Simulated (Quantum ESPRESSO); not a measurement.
# Carriers in GaN (4H polytype, cell built by hand), part 6 of 7

Aim: where do the bands of GaN (4H polytype, cell built by hand) have their extrema, how heavy are electrons and holes, and what Seebeck coefficient follows?

Quantum ESPRESSO 7.5; DFT PBEsol, scalar-relativistic, plane waves, GBRV ultrasoft pseudopotentials.

So far, gap on the ground-state mesh (eV): step 2 (a first look on a coarse mesh) 1.74; step 3 (relaxation) 1.82. The relaxed cell has a = 3.180, c = 10.374 Å (conventional setting).

### Step 7. Curvature at the band edges

Central differences along 13 directions give the curvature at each extremum. Two step lengths are used, which the caption names.

Contents of bands.in:

```
&CONTROL
  verbosity = 'high'
  calculation = 'bands'
  prefix      = 'x'
  outdir      = './tmp'
  pseudo_dir  = './pseudo'
/
&SYSTEM
  nbnd = 62
  ibrav       = 0
  nat         = 8
  ntyp        = 2
  ecutwfc     = 45.0
  ecutrho     = 270.0
  occupations = 'fixed'
/
&ELECTRONS
  diago_full_acc = .true.
  diago_thr_init = 1.0d-9
  conv_thr         = 1.0d-12
  mixing_beta      = 0.7
  electron_maxstep = 100
/
ATOMIC_SPECIES
 Ga     69.7230  Ga.upf
 N      14.0070  N.upf
CELL_PARAMETERS angstrom
     3.179877514    0.000000000    0.000000000
    -1.589938757    2.753854708    0.000000000
     0.000000000    0.000000000   10.374383740
ATOMIC_POSITIONS crystal
 Ga     0.666666667   0.333333333  -0.000055370
 Ga     0.000000000   0.000000000   0.249673465
 Ga     0.333333333   0.666666667   0.499944630
 Ga     0.000000000   0.000000000   0.749673465
 N      0.666666667   0.333333333   0.187770782
 N      0.000000000   0.000000000   0.437611123
 N      0.333333333   0.666666667   0.687770782
 N      0.000000000   0.000000000   0.937611123
K_POINTS crystal
 106
   0.000000000  0.000000000  0.000000000 1
   0.004048746 -0.002024373  0.000000000 1
   0.000000000  0.003506317  0.000000000 1
   0.000000000  0.000000000  0.013209076 1
   0.002862896  0.001047893  0.000000000 1
   0.002862896 -0.003910788  0.000000000 1
   0.002862896 -0.001431448  0.009340227 1
   0.002862896 -0.001431448 -0.009340227 1
      [... 98 more points cut here ...]
```

Launch:

```console
$ OMP_NUM_THREADS=1 mpirun -n 4 pw.x -nk 4 -in bands.in > bands.out
```

The log of the run:

```text
[banner, memory and clock lines left out]
Program PWSCF v.7.5

     Atomic positions and unit cell read from directory:
     ./tmp/x.save/

     Message from routine setup:
     using ibrav=0 with symmetry is DISCOURAGED, use correct ibrav instead

     G-vector sticks info

     bravais-lattice index     =            0
     lattice parameter (alat)  =       6.0091  a.u.
     unit-cell volume          =     613.0704 (a.u.)^3
     number of atoms/cell      =            8
     number of atomic types    =            2
     number of electrons       =        96.00
     number of Kohn-Sham states=           62
     kinetic-energy cutoff     =      45.0000  Ry
     charge density cutoff     =     270.0000  Ry
     Exchange-correlation= SLA  PW   PSX  PSC
                           (   1   4  10   8   0   0   0)

     celldm(1)=   6.009098  celldm(2)=   0.000000  celldm(3)=   0.000000
     celldm(4)=   0.000000  celldm(5)=   0.000000  celldm(6)=   0.000000

     crystal axes: (cart. coord. in units of alat)
               a(1) = (   1.000000   0.000000   0.000000 )
               a(2) = (  -0.500000   0.866025   0.000000 )
               a(3) = (   0.000000   0.000000   3.262510 )

     reciprocal axes: (cart. coord. in units 2 pi/alat)
               b(1) = (  1.000000  0.577350 -0.000000 )
               b(2) = (  0.000000  1.154701  0.000000 )
               b(3) = (  0.000000 -0.000000  0.306512 )

     PseudoPot. # 1 for Ga read from file:
     ./pseudo/Ga.upf
     Pseudo is Ultrasoft + core correction, Zval = 19.0
     Using radial grid of  871 points,  6 beta functions with:
                l(1) =   0
                l(2) =   0
                l(3) =   1
                l(4) =   1
                l(5) =   2
                l(6) =   2
     Q(r) pseudized with  8 coefficients,  rinner =    1.250   1.250   1.250
                                                       1.250   1.250

     PseudoPot. # 2 for N  read from file:
     ./pseudo/N.upf
     Pseudo is Ultrasoft + core correction, Zval =  5.0
     Using radial grid of  729 points,  4 beta functions with:
                l(1) =   0
                l(2) =   0
                l(3) =   1
                l(4) =   1
     Q(r) pseudized with  8 coefficients,  rinner =    0.900   0.900   0.900

     atomic species   valence    mass     pseudopotential
     Ga               19.00    69.72300     Ga( 1.00)
     N                 5.00    14.00700     N ( 1.00)

     12 Sym. Ops. (no inversion) found ( 6 have fractional translation)

   Cartesian axes

     site n.     atom                  positions (alat units)
         1        Ga     tau(   1) = (   0.5000000   0.2886751  -0.0001806  )
         2        Ga     tau(   2) = (   0.0000000   0.0000000   0.8145623  )
         3        Ga     tau(   3) = (  -0.0000000   0.5773503   1.6310746  )
         4        Ga     tau(   4) = (   0.0000000   0.0000000   2.4458175  )
         5        N      tau(   5) = (   0.5000000   0.2886751   0.6126041  )
         6        N      tau(   6) = (   0.0000000   0.0000000   1.4277109  )
         7        N      tau(   7) = (  -0.0000000   0.5773503   2.2438594  )
         8        N      tau(   8) = (   0.0000000   0.0000000   3.0589661  )

   Crystallographic axes

     site n.     atom                  positions (cryst. coord.)
         1        Ga     tau(   1) = (  0.6666667  0.3333333 -0.0000554  )
         2        Ga     tau(   2) = (  0.0000000  0.0000000  0.2496735  )
         3        Ga     tau(   3) = (  0.3333333  0.6666667  0.4999446  )
         4        Ga     tau(   4) = (  0.0000000  0.0000000  0.7496735  )
         5        N      tau(   5) = (  0.6666667  0.3333333  0.1877708  )
         6        N      tau(   6) = (  0.0000000  0.0000000  0.4376111  )
         7        N      tau(   7) = (  0.3333333  0.6666667  0.6877708  )
         8        N      tau(   8) = (  0.0000000  0.0000000  0.9376111  )

     number of k points=   106
                       cart. coord. in units 2pi/alat
        k(    1) = (   0.0000000   0.0000000   0.0000000), wk =   0.0188679
        k(    2) = (   0.0040487   0.0000000   0.0000000), wk =   0.0188679
        k(    3) = (   0.0000000   0.0040487   0.0000000), wk =   0.0188679
        k(    4) = (   0.0000000   0.0000000   0.0040487), wk =   0.0188679
        k(    5) = (   0.0028629   0.0028629   0.0000000), wk =   0.0188679
        k(    6) = (   0.0028629  -0.0028629   0.0000000), wk =   0.0188679
        [...]

                       cryst. coord.
        k(    1) = (   0.0000000   0.0000000   0.0000000), wk =   0.0188679
        k(    2) = (   0.0040487  -0.0020244   0.0000000), wk =   0.0188679
        k(    3) = (   0.0000000   0.0035063   0.0000000), wk =   0.0188679
        k(    4) = (   0.0000000   0.0000000   0.0132091), wk =   0.0188679
        k(    5) = (   0.0028629   0.0010479   0.0000000), wk =   0.0188679
        k(    6) = (   0.0028629  -0.0039108   0.0000000), wk =   0.0188679
        [...]

     Dense  grid:    46003 G-vectors     FFT dimensions: (  32,  32, 108)

     Smooth grid:    24953 G-vectors     FFT dimensions: (  25,  25,  90)

     Dynamical RAM for                 wfc:       2.96 MB

     Dynamical RAM for     wfc (w. buffer):       2.96 MB

     Dynamical RAM for           str. fact:       1.40 MB

     Dynamical RAM for           local pot:       0.00 MB

     Dynamical RAM for          nlocal pot:       4.96 MB

     Dynamical RAM for                qrad:       2.64 MB

     Dynamical RAM for          rho,v,vnew:       4.64 MB

     Dynamical RAM for           G-vectors:       2.82 MB

     Dynamical RAM for          h,s,v(r/c):       0.70 MB

     Dynamical RAM for          <psi|beta>:       0.10 MB

     Dynamical RAM for                 psi:       5.91 MB

     Dynamical RAM for                hpsi:       5.91 MB

     Dynamical RAM for                spsi:       5.91 MB

     Dynamical RAM for      wfcinit/wfcrot:       6.00 MB

     Dynamical RAM for           addusdens:      33.87 MB

     Check: negative core charge=   -0.000001

     The potential is recalculated from file :
     ./tmp/x.save/charge-density

     Starting wfcs are   64 randomized atomic wfcs

     Band Structure Calculation
     Davidson diagonalization with overlap

     Computing kpt #:     1  of    27 on this pool

     Computing kpt #:     2  of    27 on this pool

     Computing kpt #:     3  of    27 on this pool

     Computing kpt #:     4  of    27 on this pool

     Computing kpt #:     5  of    27 on this pool

     Computing kpt #:     6  of    27 on this pool

     Computing kpt #:     7  of    27 on this pool

     Computing kpt #:     8  of    27 on this pool

     Computing kpt #:     9  of    27 on this pool

     Computing kpt #:    10  of    27 on this pool

     Computing kpt #:    11  of    27 on this pool

     Computing kpt #:    12  of    27 on this pool

     Computing kpt #:    13  of    27 on this pool

     Computing kpt #:    14  of    27 on this pool

     Computing kpt #:    15  of    27 on this pool

     Computing kpt #:    16  of    27 on this pool

[...]
Computing kpt #:    20  of    27 on this pool

     Computing kpt #:    21  of    27 on this pool

     Computing kpt #:    22  of    27 on this pool

     Computing kpt #:    23  of    27 on this pool

     Computing kpt #:    24  of    27 on this pool

     Computing kpt #:    25  of    27 on this pool

     Computing kpt #:    26  of    27 on this pool

     Computing kpt #:    27  of    27 on this pool

     ethr =  1.00E-09,  avg # of iterations = 34.6

     End of band structure calculation

          k = 0.0000 0.0000 0.0000 (  3089 PWs)   bands (ev):

   -81.6843 -81.6843 -81.6843 -81.6839 -81.6839 -81.6837 -81.6571 -81.6570
   -81.6540 -81.6540 -81.6540 -81.6540  -5.1802  -4.6054  -4.5915  -4.2101
    -2.5874  -2.5807  -2.5807  -2.5560  -2.5560  -2.5168  -2.5168  -2.5040
    -2.5040  -2.2779  -2.2779  -2.2725  -2.2725  -2.2450  -2.2318  -2.2243
    -2.2243  -2.2045  -2.2045  -0.9786   3.6630   6.9326   6.9459   9.8101
     9.8101  10.2763  10.2763  10.3136  10.3136  10.8070  10.8305  10.8305
    12.6461  14.8197  15.1335  15.2439  19.2101  19.5468  19.7003  20.8566
    20.8566  20.9101  20.9101  21.3060  21.7649  21.7649

          k = 0.0040 0.0000 0.0000 (  3089 PWs)   bands (ev):

   -81.6843 -81.6843 -81.6843 -81.6839 -81.6839 -81.6837 -81.6571 -81.6570
   -81.6540 -81.6540 -81.6540 -81.6540  -5.1800  -4.6053  -4.5914  -4.2100
    -2.5874  -2.5806  -2.5806  -2.5560  -2.5560  -2.5168  -2.5168  -2.5040
    -2.5040  -2.2779  -2.2779  -2.2728  -2.2725  -2.2448  -2.2324  -2.2243
    -2.2235  -2.2046  -2.2045  -0.9785   3.6632   6.9326   6.9459   9.8091
     9.8098  10.2755  10.2761  10.3129  10.3134  10.8069  10.8290  10.8304
    12.6476  14.8204  15.1342  15.2447  19.2096  19.5464  19.6997  20.8558
    20.8568  20.9097  20.9106  21.3062  21.7643  21.7653

          k = 0.0000 0.0040 0.0000 (  3089 PWs)   bands (ev):

   -81.6843 -81.6843 -81.6843 -81.6839 -81.6839 -81.6837 -81.6571 -81.6570
   -81.6540 -81.6540 -81.6540 -81.6540  -5.1800  -4.6053  -4.5914  -4.2100
[...]
20.8568  20.9097  20.9106  21.3062  21.7643  21.7653

          k = 0.0000 0.0000 0.0040 (  3089 PWs)   bands (ev):

[...]
12.6477  14.8183  15.1342  15.2439  19.2103  19.5474  19.7001  20.8567
    20.8567  20.9102  20.9102  21.3051  21.7648  21.7648

     [... levels at further points cut ...]
          k = 0.0088-0.0088-0.0088 (  3097 PWs)   bands (ev):

   -81.6843 -81.6843 -81.6843 -81.6840 -81.6840 -81.6838 -81.6572 -81.6570
   -81.6541 -81.6541 -81.6540 -81.6540  -5.1783  -4.6220  -4.5738  -4.2100
    -2.5872  -2.5804  -2.5802  -2.5559  -2.5558  -2.5167  -2.5166  -2.5039
    -2.5038  -2.2786  -2.2782  -2.2763  -2.2723  -2.2630  -2.2260  -2.2243
    -2.2051  -2.2047  -2.2045  -0.9801   3.6688   6.8030   7.0758   9.8011
     9.8078  10.2581  10.2637  10.3174  10.3226  10.7937  10.8193  10.8289
    12.6669  14.8196  15.1428  15.2522  19.2073  19.5459  19.6937  20.8499
    20.8593  20.9065  20.9146  21.3035  21.7589  21.7679

     XML data file, pseudopotentials, collected wavefunctions
```

Run time: 76 s. Hardware: 4 MPI ranks of Arm Neoverse V1, shared host; peak memory 0.09 GiB.

This step gave:

```
gap                             : 1.816 eV
least direct gap at the extrema : 1.816 eV
```

Principal masses from central differences at 0.008 and 0.03 1/Å; none where several bands meet, where no mass tensor could be fitted or where the gap at the point is too small for a parabola; 0.04 and 0.08 1/Å away from Γ, extrapolated to zero step, since the plane-wave count jumps with k. Band extrema:

```
      band  point  k1  k2  k3  valleys in the zone  degeneracy  E - E_VBM (eV)  direct gap there (eV)  m1 (m_e)  m2 (m_e)  m3 (m_e)  DOS mass of one valley (m_e)  conductivity mass (m_e)  non-parabolicity (1/eV)
conduction      Γ   0   0   0                    1           1           1.816                  1.816     0.158     0.166     0.166                         0.163                    0.163                        -
   valence      Γ   0   0   0                    1           2               0                  1.816         -         -         -                             -                        -                        -
```

Cartesian directions of the cell. Directional masses, by row:

```
      band  point  branch from the edge  offset from the edge (eV)  m along 100 (m_e)  m along 010 (m_e)  m along 001 (m_e)  m along 110 (m_e)  m along 101 (m_e)  m along 011 (m_e)  m along 111 (m_e)
conduction      Γ                     1                          0              0.166              0.166              0.158              0.166              0.162              0.162              0.163
   valence      Γ                     1                          0               2.21               2.24                  2               2.23                2.1               2.11               2.15
   valence      Γ                     2                          0              0.158              0.158                  2              0.158                0.3                0.3              0.232
   valence      Γ                     3                     0.0235               1.01               1.01              0.137               1.01              0.247              0.247              0.342
```

The band alignment (eV, zero at the valence-band maximum):

```
              energy (eV)
conduction Γ         1.82
   valence Γ         0.00
   valence Γ         0.00
   valence Γ        -0.02
```

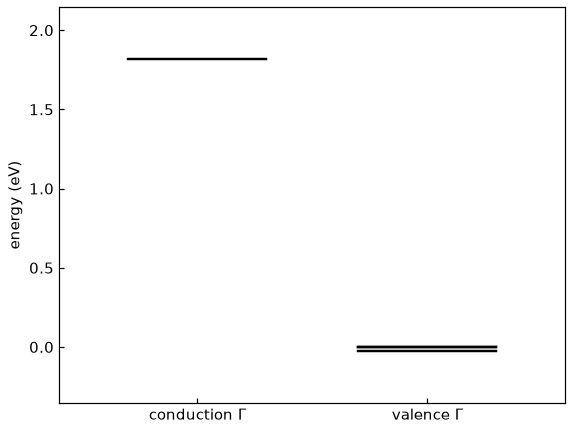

Band alignment.

The refined gap is 1.816 eV, within a few meV of the value on the ground-state mesh.

[end of part 6 of 7]

[Launcher and loader lines and one remark on files are left out of these logs.]

[Logs are printed without paths, hosts, clocks, repeated set-up lines and the standing remarks that a program may print on its own settings, such as how far it seeks lower states.]

[Hosts, paths, dates, database ids (printed as entryN), source tags and the programs' standing remarks are cut or masked in the printed files.]
